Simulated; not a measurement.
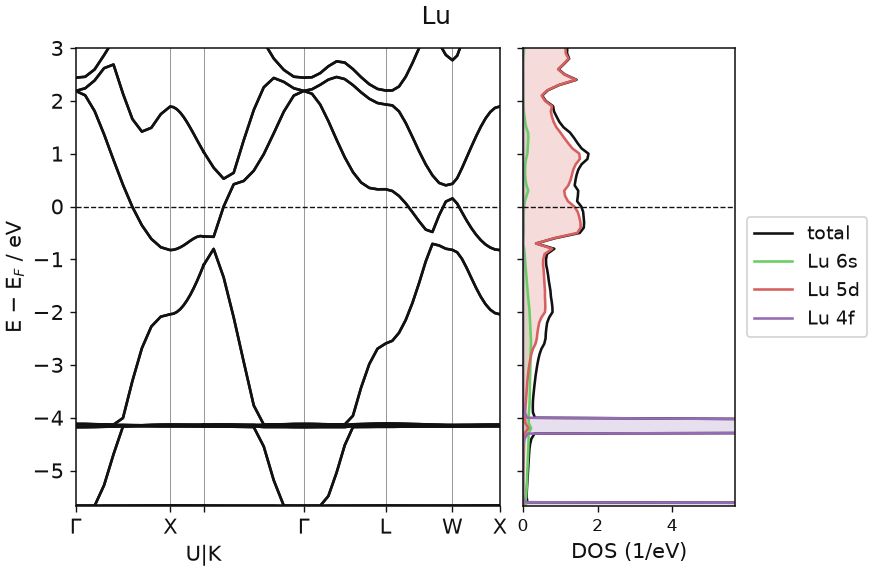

Band structure and density of states. Energies are counted from the Fermi level. The partial curves are projected on Löwdin-orthogonalised atomic shells.

### Which Bravais lattice do the labels of the path belong to?

A face-centred cubic lattice: the path Γ–X–U|K–Γ–L–W–X runs through the special points of its Brillouin zone.

System: Lu, space group Fm-3m, 1 atom in the cell, fcc type.

Space group Fm-3m (No. 225). a = 4.859 Å, b = 4.859 Å, c = 4.859 Å, α = 90.00°, β = 90.00°, γ = 90.00°
```
atom  site  symmetry       x       y       z
  Lu    4a      m-3m  0.0000  0.0000  0.0000
```

DFT PBE, spin-orbit coupling, plane waves, PAW, 16×16×16 k mesh, 600 eV cutoff, Gaussian smearing of 0.05 eV.

### Metal, semiconductor or insulator?

A metal: 2 spinor bands cross the Fermi level along this path (the two partners of a degenerate pair count as two).

### On which lines of the path do bands cross the Fermi level?

Bands cross the Fermi level on Γ–X, K–Γ, L–W and W–X, and not on X–U and Γ–L.

### Which levels at X lie nearest to the Fermi level?

At X the nearest levels lie 0.82 eV below and 1.89 eV above the Fermi level.

### What carries the states at the Fermi level?

By projected weight, the states within 0.3 eV of the Fermi level are Lu 5d almost alone.

Cost: the PBE single point with spin-orbit coupling behind this took 72 s of wall time on 4 threads (processor not recorded). The program was a development build.
